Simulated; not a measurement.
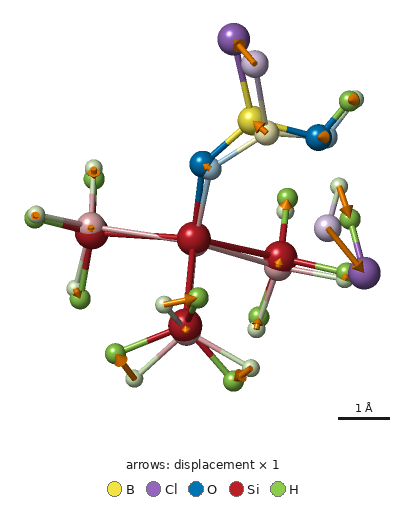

A relaxation of BSi₄H₁₁O₂Cl₂ (started from a transition state, displaced along its imaginary mode). The starting structure is drawn faded, the final one solid; orange arrows show the displacements, at their true length. The two geometries are superimposed by the best rigid fit.

The picture is a ball-and-stick view, seen from a free direction.

Method: RKS PBE0-D4/def2-TZVP.

Input
```yaml
crystal:
  periodic: [false, false, false]
  atoms:
    - {symbol: B, position_ang: [-1.643367, -1.114909, -1.188728]}
    - {symbol: Cl, position_ang: [-0.062564, -3.119945, -0.392723]}
    - {symbol: Cl, position_ang: [-2.235315, -1.684716, -2.829934]}
    - {symbol: O, position_ang: [-0.691974, -0.143125, -1.210913]}
    - {symbol: Si, position_ang: [0.343644, 0.540463, -0.061326]}
    - {symbol: Si, position_ang: [0.570092, 2.783887, -0.687268]}
    - {symbol: Si, position_ang: [-0.537444, 0.410507, 2.106971]}
    - {symbol: Si, position_ang: [2.441085, -0.521331, -0.136207]}
    - {symbol: H, position_ang: [-1.246897, -2.460990, -0.033097]}
    - {symbol: O, position_ang: [-2.315206, -1.524880, -0.091384]}
    - {symbol: H, position_ang: [-0.748476, 3.464106, -0.711897]}
    - {symbol: H, position_ang: [1.439825, 3.453876, 0.311714]}
    - {symbol: H, position_ang: [1.195295, 2.899980, -2.030332]}
    - {symbol: H, position_ang: [-0.655303, -0.999937, 2.561481]}
    - {symbol: H, position_ang: [0.416277, 1.126101, 3.004089]}
    - {symbol: H, position_ang: [-1.869486, 1.069073, 2.198702]}
    - {symbol: H, position_ang: [3.464511, 0.523760, 0.147178]}
    - {symbol: H, position_ang: [2.675985, -1.078861, -1.502033]}
    - {symbol: H, position_ang: [2.557274, -1.589788, 0.875393]}
    - {symbol: H, position_ang: [-3.097957, -2.033272, -0.329887]}
basis:
  gaussian: {orbitals: def2-TZVP}
hamiltonian: {xc: pbe0, dispersion: d4}
relax: {f_tol: 0.005, max_steps: 200}
```

Run as
```bash
dft run in.yaml --threads 4 --pin off --events-out ev --progress --plain --max-ram 66560MiB --backend cuda --devices 0, --max-vram 37GiB
```

Atoms of which element are displaced furthest, and by how much?

Chlorine: up to 1.18 Å, against 0.83 Å for hydrogen.

Describe the change and its energy.

The energy falls by 0.761 eV in 37 accepted moves (42 points after the start). The largest force component goes from 3.4 to 0.003 eV/Å. The line search rejected the trial steps at points 15, 16, 23, 24, 27 of the run, counted from 0. Cl2 moves most after the best rigid fit: 1.18 Å. Largest moves by element: Cl 1.18 Å, H 0.83 Å, O 0.39 Å, B 0.38 Å, Si 0.19 Å. Among the contacts that change: B1–Cl2 2.674 → 3.950 Å, H9–O10 1.422 → 1.910 Å, Cl2–H9 1.402 → 1.294 Å, B1–Cl3 1.835 → 1.770 Å. Among the angles between lasting bonds that change: Cl3–B1–O4 115.6° → 120.1°, O4–B1–O10 125.3° → 121.1°, Si7–Si5–Si8 109.9° → 112.6°. Among other motions, groups turn about Si5–Si8 by about 35°, B1–O4 by about 30°.

The PBE0-D4/def2-TZVP run behind this (20 atoms in its input) took 2 min on one NVIDIA H100 GPU, with 4 threads of AMD EPYC 7R13. The host and GPU were shared, so the time is rough. The program was a development build.
